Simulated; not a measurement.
Single-point calculation, with input and output: Pt

- system: Pt (2 atoms in the cell)
- method: DFT, PBEsol, plane waves, PAW, no spin polarisation

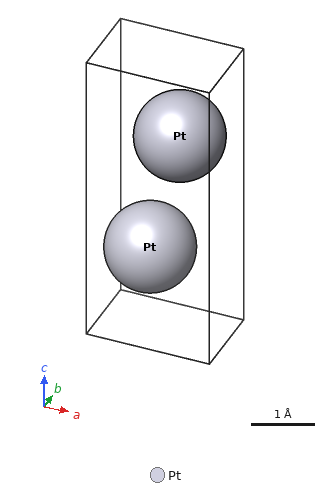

Fig. 1: The structure (spheres-only view of the cell of the calculation, seen slightly off an axis). An atom can appear more than once, as a periodic image.

### Input
```yaml
crystal:
  lattice:
    - [2.6622136589, 0.0, 0.0]
    - [-1.3311068295, 2.3055446589, 0.0]
    - [0.0, 0.0, 4.5375143729]
  atoms:
    - { symbol: Pt, position: [0.3333333333, 0.6666666667, 0.25] }
    - { symbol: Pt, position: [0.6666666667, 0.3333333333, 0.75] }
kpoints:
  mp_grid: { grid: [17, 17, 10] }
  band_path:
    path:
      - [0.0, 0.0, 0.0]
      - [0.5, 0.0, 0.0]
      - [0.3333333333, 0.3333333333, 0.0]
      - [0.0, 0.0, 0.0]
      - [0.0, 0.0, 0.5]
      - [0.5, 0.0, 0.5]
      - [0.3333333333, 0.3333333333, 0.5]
      - [0.0, 0.0, 0.5]
      - [0.5, 0.0, 0.5]
    npoints: 8
scf:
  occupations: { method: fermi_dirac, width: 0.05 }
  algorithm: direct_min
hamiltonian:
  xc: pbesol
  pseudopotentials: { kind: paw }
output:
  forces: true
  stress: true
  eigenvalues: true
  populations: true
  write_density: true
  write_potential: true
  elf: true
  volumetric_format: npy
basis:
  ecutwfc: "200 eV"
```

Run as:
```bash
dft run input.yaml --threads 1 --pin off --max-ram 2048MiB --backend cpu --events-out ev --progress --plain --runs-dir out
```

### Log
```
Warning: basis.ecutwfc = 200 eV is below the records' recommended 420 eV, and the density's cutoff is lower with it unless basis.ecutrho_ratio is high enough to keep the records' density cutoff: compare with a run at a higher cutoff
Engine: dft, aarch64-unknown-linux-gnu
Pseudopotentials: kind: paw
Pseudopotential: Pt, paw, valence charge 18, recommended cutoff 420 eV (normal), Pt.paw
Functional definition: PBEsol
  exchange = pbesol_x
  correlation = pbesol_c
Crystal: 2 atoms, lattice volume = 27.851 Å³
Basis set: ecut = 200 eV, 161 PW (Γ), exchange–correlation on 30×30×48 points (8 copies of the dense FFT grid, shifted against one another)
Bands: 22, of which v1, the nominal top of the filled ones, is band 18 counted from 1 (17 counted from 0)
Symmetry: 24 space group operations
Space group: P63/mmc (ITA 194), of the structure as read, at distance tolerance 3.0e-5 Å
k-points: 198 of 2890
Non-local potential: Pt, projectors of the file, l = 0: 3, l = 1: 2, l = 2: 2, l = 3: 1
PAW form: soft (Blöchl's): semilocal exchange-correlation on the pseudo side does not see the compensation charge
PAW frozen core: Pt, regenerated for the run's functional, and the local potential with it (the file was generated under x = pbe(κ = 0.804, μ = 0.2195149727645171), c = pbe(β = 0.06672455060314922))
PAW one-centre angular grid: Pt, 590 points (default); XC on 64 Gauss nodes
Initial density: superposition of atomic densities (neutral atoms: chi_scale 0, normalization atom), corrected by the library's trained network
Initial wavefunctions: pseudopotential atomic-orbital guess
Functional: x = pbesol(κ = 0.804, μ = 0.12345679012345678), c = pbesol(β = 0.046)
SCF iter   1: F=—  HF=-24747.844235 eV  |F-HF|=—  |Δ(HF+E_count)|=         —  Δρ=1.67e-1  dr2=4.21e0  ethr=1.77e-3  ⟨swp⟩=6.3  Hψ=16460  notcnv=0
preconditioner: auto → Kerker (q_TF=auto, 2.848 Å⁻¹)  [metal: Δε(μ)=0.018 eV  Ē_g=10.119 eV  σ=0.050 eV  W_gap=0.09  n_scr=10 (ndim 8)  ℏωp=31.5 eV  f_vac=0.000  D(μ)=3.52/eV (n_scr^D=42)]
SCF iter   2: F=—  HF=-24746.366170 eV  |F-HF|=—  |Δ(HF+E_count)|=    1.48e0  Δρ=6.46e-2  dr2=1.01e0  ethr=1.77e-3  ⟨swp⟩=3.8  Hψ=13327  notcnv=0  defer=15
iter 3 solved again at ethr=3.49e-7 eV; its pass at ethr=1.77e-3 eV (dr2=1.26e-4 eV) is discarded
SCF iter   3: F=—  HF=-24745.966521 eV  |F-HF|=—  |Δ(HF+E_count)|=   4.00e-1  Δρ=1.07e-3  dr2=1.24e-4  ethr=3.49e-7  ⟨swp⟩=3.1  Hψ=18547  notcnv=0  defer=5
SCF iter   4: F=—  HF=-24745.966485 eV  |F-HF|=—  |Δ(HF+E_count)|=   3.54e-5  Δρ=5.62e-5  dr2=8.15e-7  ethr=3.44e-7  ⟨swp⟩=2.0  Hψ=8101  notcnv=0
SCF iter   5: F=-24745.966485 eV  HF=-24745.966485 eV  |F-HF|=1.11e-9  |Δ(HF+E_count)|=   2.96e-7  Δρ=2.98e-6  dr2=2.26e-9  ethr=2.26e-9  ⟨swp⟩=3.0  Hψ=8920  notcnv=0
SCF 1 converged in 5 iterations: F = -24745.966485 eV  dr2 = 2.26e-9
  Residual-converged pass: ⟨swp⟩=5.0  Hψ=16844  notcnv=0  max |occ|·‖R‖ = 9.6e-9 eV (tolerance 1.0e-8 eV)  dr2=2.04e-9  dr2_onsite=8.61e-11  max |Δocc| = 1.5e-9
  greatest PAW one-centre occupation: 1.025 electrons in one spin orbital (limit 2), on the Pt atom at site 1 (counted from 0), in its partial waves of l = 1
```

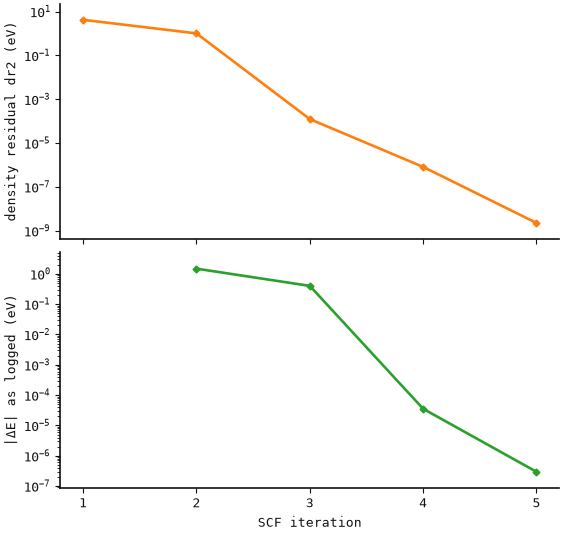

Fig. 2: Convergence of the self-consistent field: density residual dr2 and size of the energy change against the SCF iteration. The residual falls at every step.

```
NSCF: frozen V_eff on 65 k-points
SCF converged after 5 iterations
Stability not checked: this state was not tested for a lower state beside it, because a direct minimisation reached the state, and no test of it is asked (direct_minimisation; see scf.lower_state_search)
Free energy (F): -24745.966485 eV
Harris-Foulkes:  -24745.966485 eV  (|F-HF|=1.11e-9)
Internal energy: -24745.935513 eV  (E = F + TS)
E sigma→0 (E₀):  -24745.950999 eV
Entropy (-TS):   -0.030972 eV (-15.486 meV/atom)
Fermi energy:    25.623941 eV
--- Per-component energies (eV) ---
  E_band       = -210.854457
  E_kinetic    = 1329.667132
  E_local      = -2645.088054  (includes V_loc(G=0)·N_el)
  E_nonlocal   = 334.206123
  E_hartree    = 969.549404
  E_xc         = -533.960349
  E_vxc        = -622.581753  (∫ρ·V_xc dr)
  E_paw        = -18601.473860  (= ΣΔE_a)
  E_vpaw       = -546.154673  (= ΣTr[D̂ρ^β])
  E_aug_tail   = -0.001710  (compensation charges beyond the density's cutoff)
  E_ewald      = -5599.408161
  E_core_change = 0.573962  (= ΣΔE_core)
  E_smearing   = -0.030972  (= −TS)
  E_closure    = -0.000000  (closes the sum)
  Σ components = -24745.966485   (vs F -24745.966485, Δ=0.00e0)
--- Forces (eV/Å), atoms counted from 1 ---
  atom   1  Pt     0.00000000    -0.00000000     0.00000000
  atom   2  Pt    -0.00000000     0.00000000     0.00000000
  max |Σ_I F_I| component: 0.00e0 eV/Å
--- Stress (GPa, compression-positive) ---
       -3.960962       0.000000       0.000000
        0.000000      -3.960962       0.000000
        0.000000       0.000000       6.848009
  P = ⅓ Tr σ = -0.3580 GPa (-3.580 kbar)
--- Band table (eV; the first three rows and the last of 198) ---
  k-point 0: bands = ["-75.7050", "-75.5447", "-29.0288", "-28.4349", "-28.4349", "-27.9461", "-27.9461", "-27.8104", "14.7653", "17.5814", "21.8549", "21.8549", "22.2576", "22.9627", "22.9627", "24.2216", "24.2216", "25.0363", "25.4934", "25.4934", "31.4530", "40.8057"]
  k-point 1: bands = ["-75.7033", "-75.6094", "-29.0075", "-28.4286", "-28.4286", "-28.1140", "-28.0606", "-28.0606", "14.8531", "17.5788", "21.8364", "21.8364", "22.0662", "22.8101", "22.8101", "23.7471", "23.7471", "24.5911", "25.4913", "25.4913", "32.0693", "40.4866"]
  k-point 2: bands = ["-75.7147", "-75.6536", "-29.0639", "-28.4879", "-28.4211", "-28.4211", "-28.1064", "-28.1064", "15.1539", "17.5145", "21.3852", "21.7775", "21.7775", "22.6646", "22.6646", "23.4067", "23.7702", "23.7702", "25.4109", "25.4109", "33.4744", "40.0784"]
  k-point 197: bands = ["-75.6841", "-75.6841", "-29.1031", "-29.1031", "-28.8218", "-28.8218", "-28.4255", "-28.4255", "19.5910", "19.5910", "20.4578", "20.4578", "21.4728", "21.4728", "23.1027", "23.1027", "25.4194", "25.4194", "32.4333", "32.4333", "33.2523", "33.2523"]
--- Löwdin populations: 2 sites ---
  site symbol       q [e]
     0     Pt     17.8858
     1     Pt     17.8858
  spilling = 0.006343 (of n_electrons = 36.000000)
```

### File rho_z.tsv
```
# z_ang	rho[e/angstrom^3]
# format = dft-planar-average/11
# lattice	2.662213659	0.000000000	0.000000000
# lattice	-1.331106829	2.305544659	0.000000000
# lattice	0.000000000	0.000000000	4.537514373
# sites	2
# site	78	-0.000000000	1.537029773	1.134378593
# site	78	1.331106829	0.768514886	3.403135780
0.000000	3.290964e-1
0.189063	4.003221e-1
0.378126	6.647355e-1
0.567189	1.171036e0
0.756252	1.802419e0
0.945315	2.306477e0
1.134379	2.492264e0
1.323442	2.306477e0
1.512505	1.802419e0
1.701568	1.171036e0
1.890631	6.647355e-1
2.079694	4.003221e-1
2.268757	3.290964e-1
2.457820	4.003221e-1
2.646883	6.647355e-1
2.835946	1.171036e0
3.025010	1.802419e0
3.214073	2.306477e0
3.403136	2.492264e0
3.592199	2.306477e0
3.781262	1.802419e0
3.970325	1.171036e0
4.159388	6.647355e-1
4.348451	4.003221e-1
```

### File v_z.tsv
```
# z_ang	v_es[eV]	v_tot[eV]
# format = dft-planar-average/11
# xc	pbesol
# density_cutoff_ev	800
# datasets	Pt=:simpson_from_first_knot:soft:shift=-937721
# lattice	2.662213659	0.000000000	0.000000000
# lattice	-1.331106829	2.305544659	0.000000000
# lattice	0.000000000	0.000000000	4.537514373
# sites	2
# site	78	-0.000000000	1.537029773	1.134378593
# site	78	1.331106829	0.768514886	3.403135780
0.000000	2.496839e1	1.392961e1
0.189063	2.370156e1	1.212263e1
0.378126	1.921434e1	6.271954e0
0.567189	1.224556e1	-2.455989e0
0.756252	5.203465e0	-1.118002e1
0.945315	6.650100e-2	-1.745798e1
1.134379	-1.815096e0	-1.973449e1
1.323442	6.650100e-2	-1.745798e1
1.512505	5.203465e0	-1.118002e1
1.701568	1.224556e1	-2.455989e0
1.890631	1.921434e1	6.271954e0
2.079694	2.370156e1	1.212263e1
2.268757	2.496839e1	1.392961e1
2.457820	2.370156e1	1.212263e1
2.646883	1.921434e1	6.271954e0
2.835946	1.224556e1	-2.455989e0
3.025010	5.203465e0	-1.118002e1
3.214073	6.650100e-2	-1.745798e1
3.403136	-1.815096e0	-1.973449e1
3.592199	6.650100e-2	-1.745798e1
3.781262	5.203465e0	-1.118002e1
3.970325	1.224556e1	-2.455989e0
4.159388	1.921434e1	6.271954e0
4.348451	2.370156e1	1.212263e1
```

### Key numbers

| quantity | value |
| --- | --- |
| outcome | converged |
| space group (tolerance 0.01 Å) | P6₃/mmc (194) |
| electrons treated | 36 |
| free energy | −24745.9665 eV |
| Fermi energy | 25.624 eV |
| pressure | −0.36 GPa |
| largest force (length of the vector) | under 0.001 eV/Å |
| hardware | 1 thread of Arm Neoverse V1, 112 GiB of memory available, shared host |
| wall time | 12 s |
| peak memory | 0.41 GiB |

### Notes

Settings chosen away from the usual ones: basis.ecutwfc = "200 eV", scf.algorithm = "direct_min". These settings are looser than, or depart from, a standard set-up, so the numbers are not reference values for this system. Warnings of the run: the cutoff is below the recommended one. Spin–orbit coupling is left out, which matters for Pt.
